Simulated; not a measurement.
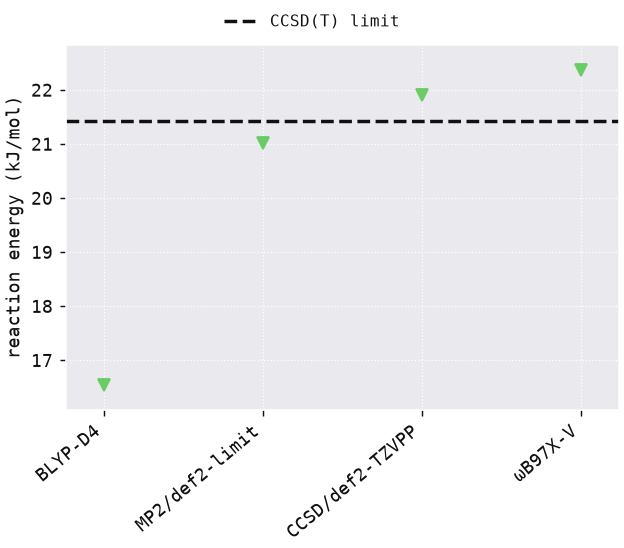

Electronic reaction energy of CH₃FZn ([CH3][Zn][F]) + C₂H₇BO₂ (CCB(O)O) → C₂H₅FZn (C[CH2][Zn][F]) + CH₅BO₂ (CB(O)O) (SMILES in brackets) at several levels (functionals in def2-TZVPP unless a basis is named), isolated molecules at PBE0-D4 triple-zeta geometries, minima by their frequencies, no zero-point or thermal terms. The line is frozen-core CCSD(T) at the basis limit (MP2 extrapolated from triple and quadruple zeta, plus CCSD(T) less MP2 in a smaller set). Choice of cores on heavy atoms: Zn/Cu 3s3p. The distance of CCSD/def2-TZVPP to the limit includes basis error.

Q: Which level comes closest to the line (CCSD(T) limit), and which misses most?

A: Closest MP2/def2-limit (21.0 kJ/mol), against 21.4 kJ/mol; farthest BLYP-D4 (16.5 kJ/mol).

Q: Give the values.

A:
```csv
level,kJ/mol,less CCSD(T) limit
BLYP-D4,16.5,−4.9
MP2/def2-limit,21.0,−0.4
CCSD/def2-TZVPP,21.9,0.5
ωB97X-V,22.4,0.9
CCSD(T) limit,21.4,0.0
```

Caveats: no scalar relativity up to krypton; one conformer of each flexible molecule.
